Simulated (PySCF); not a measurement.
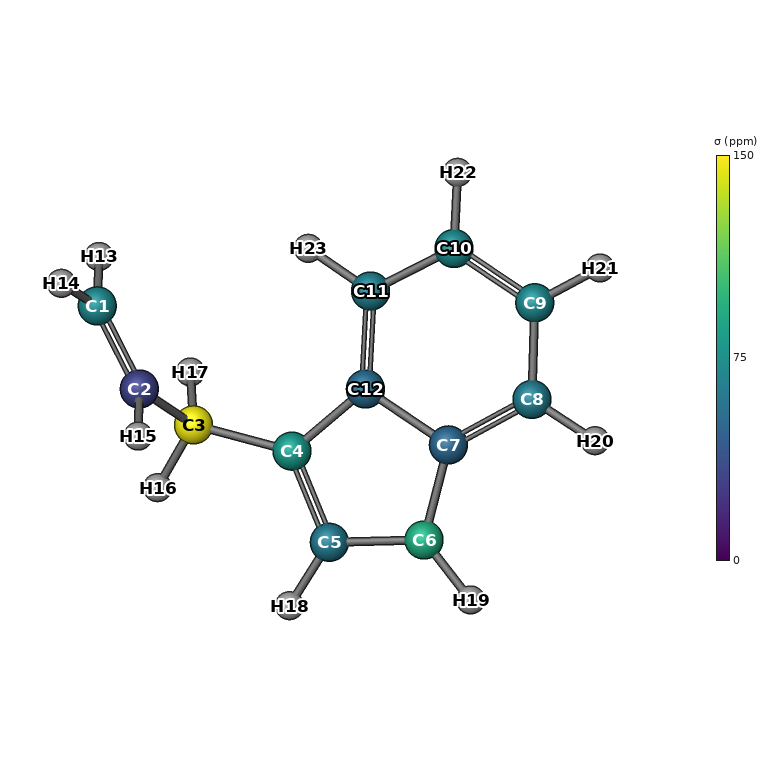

Atoms are coloured by their isotropic NMR shieldings (C only, the others grey). Charge −1, singlet. The geometry was computed by an optimisation with PBE0-D3(BJ)/def2-SVP. No frequency run is at hand to confirm it as a minimum. Method: GIAO PBE0/pcSseg-1 NMR shielding, non-relativistic, IEF-PCM acetone (PySCF 2.14.0).

Give the isotropic NMR shieldings of the C atoms atom by atom.

| atom | σ (ppm) |
| --- | --- |
| C1 | 69.8 |
| C2 | 30.6 |
| C3 | 145.7 |
| C4 | 80.7 |
| C5 | 61.7 |
| C6 | 92.9 |
| C7 | 50.7 |
| C8 | 63.3 |
| C9 | 70.1 |
| C10 | 71.0 |
| C11 | 65.4 |
| C12 | 53.7 |

The PBE0/pcSseg-1 NMR shielding run behind this (23 atoms in its input) took 88 s on one thread (processor not recorded).
